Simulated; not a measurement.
# 1T-SbSBr 3 layers from above and from the side

1T-SbSBr 3 layers; a = 3.874 Å in the plane. This is the relaxed structure, by PBEsol with D3(BJ) dispersion.

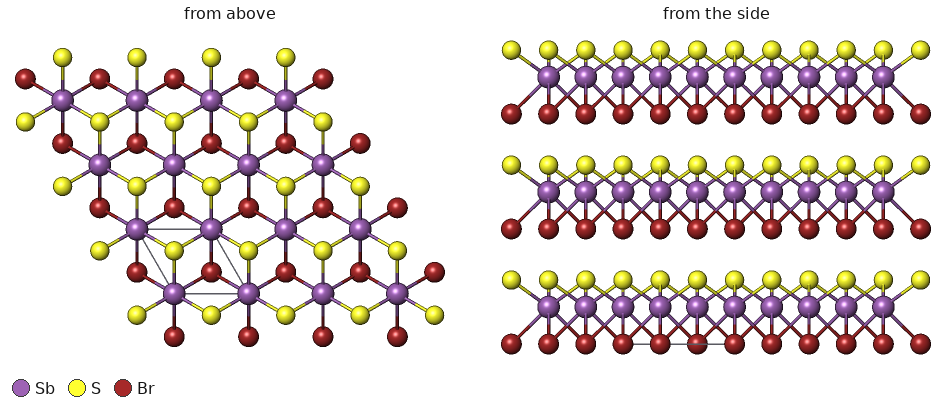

Three layers lie on one another. The gap between them, from the highest nuclei of one to the lowest of the next, measures 2.66 Å, and no bonds cross it. The closest atoms on its two sides are 3.47 Å apart. Each Sb has three S and three Br neighbours, 2.64–2.95 Å away, at the corners of a distorted octahedron. Seen from above, the upper and lower neighbours of Sb show at different places, turned by about 60°, which tells the octahedron from a prism.

Cost of the run (cell relaxation, PBEsol-D3(BJ), SbSBr, 9 atoms, k-mesh 12×12×1, cutoff 420 eV): 57 s of wall time on 4 threads of AMD EPYC 9R45 (Zen 5), shared host.
